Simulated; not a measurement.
The calculation's input:

```
crystal:
  periodic: [false, false, false]
  atoms:
    - {symbol: C, position_ang: [-0.691019, 0.464456, -0.499612]}
    - {symbol: C, position_ang: [-0.588682, -0.335994, 0.807952]}
    - {symbol: N, position_ang: [0.659008, -0.930963, 0.303113]}
    - {symbol: C, position_ang: [0.809266, 0.173058, -0.658208]}
    - {symbol: H, position_ang: [-1.290967, -0.050079, -1.250297]}
    - {symbol: H, position_ang: [-1.001516, 1.506057, -0.434019]}
    - {symbol: H, position_ang: [-0.451455, 0.323060, 1.676329]}
    - {symbol: H, position_ang: [-1.381415, -1.054202, 1.033165]}
    - {symbol: H, position_ang: [1.405162, -1.034458, 0.978620]}
    - {symbol: H, position_ang: [1.424447, 1.006155, -0.291105]}
    - {symbol: H, position_ang: [1.172570, -0.124189, -1.645439]}
basis:
  gaussian: {orbitals: def2-TZVPP}
hamiltonian: {xc: pbe0, dispersion: d4}
output: {orbitals: {seedname: orbitals}}
```

Command:

```sh
dft run in.yaml --threads 2 --pin off --events-out ev --progress --plain --max-ram 4352MiB
```

Geometry: PBE0-D4/def2-TZVP.

The calculation used an electronic-structure code, RKS PBE0-D4/def2-TZVPP.

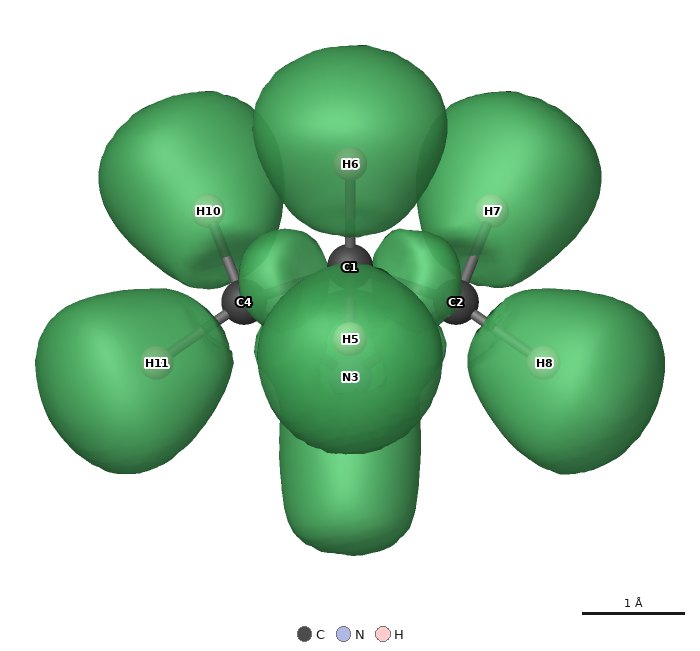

C$_{3}$H$_{7}$N (SMILES C1CNC1). Isosurface of the electron localisation function at 0.75 (green), seen from one side. Only the valence region is drawn (cores and ρ < 0.01 e/Å³ removed).

Q: Describe the localisation domains.

A: At this value the surface marks out two regions between bonded C–C atoms (shared pairs), six regions around hydrogen nuclei and one joined region spread over several atoms (H, N), in which their bonds and any lone pairs are merged.

Values along some short contacts:
C–N (1.47 Å): the ELF peaks at about 0.90 between the atoms; a shared electron pair. C–C (1.54 Å): the ELF peaks at about 0.95 between the atoms; a covalent bond.
